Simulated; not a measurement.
The calculation's input:

```
crystal:
  periodic: [false, false, false]
  atoms:
    - {symbol: C, position_ang: [0.361706, -1.547525, -0.266651]}
    - {symbol: C, position_ang: [0.570122, -0.451185, 0.700826]}
    - {symbol: F, position_ang: [1.316675, -0.831926, 1.744087]}
    - {symbol: C, position_ang: [0.137461, 0.801406, 0.676523]}
    - {symbol: C, position_ang: [-0.699817, 1.356009, -0.421202]}
    - {symbol: F, position_ang: [-0.983575, 2.640720, -0.182197]}
    - {symbol: F, position_ang: [-0.096810, 1.301696, -1.622617]}
    - {symbol: F, position_ang: [-1.872669, 0.712840, -0.565554]}
    - {symbol: H, position_ang: [-0.128232, -2.386857, 0.233596]}
    - {symbol: H, position_ang: [-0.245785, -1.230234, -1.110388]}
    - {symbol: H, position_ang: [1.329498, -1.899789, -0.632763]}
    - {symbol: H, position_ang: [0.388425, 1.479546, 1.480337]}
basis:
  gaussian: {orbitals: def2-TZVPP}
hamiltonian: {xc: pbe0, dispersion: d4}
output: {orbitals: {seedname: orbitals}}
```

Launched as:

```sh
dft run in.yaml --threads 4 --pin off --events-out ev --progress --plain --max-ram 11315MiB
```

Geometry: PBE0-D4/def2-TZVP.

Level of theory: RKS PBE0-D4/def2-TZVPP.

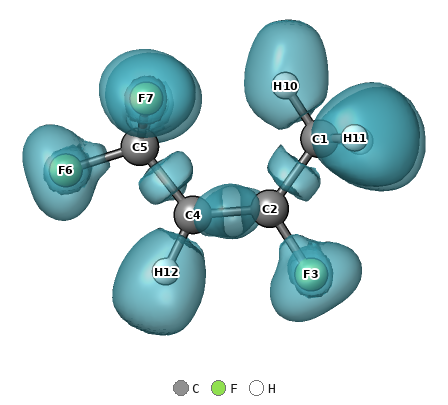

C4H4F4 (SMILES CC(F)=CC(F)(F)F). Isosurface of the ELF at 0.75 (cyan), seen at a tilt. Core shells and regions of very low density are left out.

> Identify the bonds, lone pairs and shells in this picture.

At this value the surface marks out three regions between bonded C–C atoms (shared pairs), four regions around hydrogen nuclei and four regions on F in which the atom's valence shell and bonds are merged.

Values along some short contacts:
C–C (1.33 Å): the ELF peaks at about 0.95 between the atoms (a multiple bond). C–F (1.34 Å): the ELF peaks at about 0.85 between the atoms, as expected for a shared but strongly polarised pair.

Cost: a run of the PBE0-D4/def2-TZVPP single point behind this (12 atoms in its input) took 4.5 s of wall time on 4 threads of Arm Neoverse V2. The host was shared, and the program was a development build.
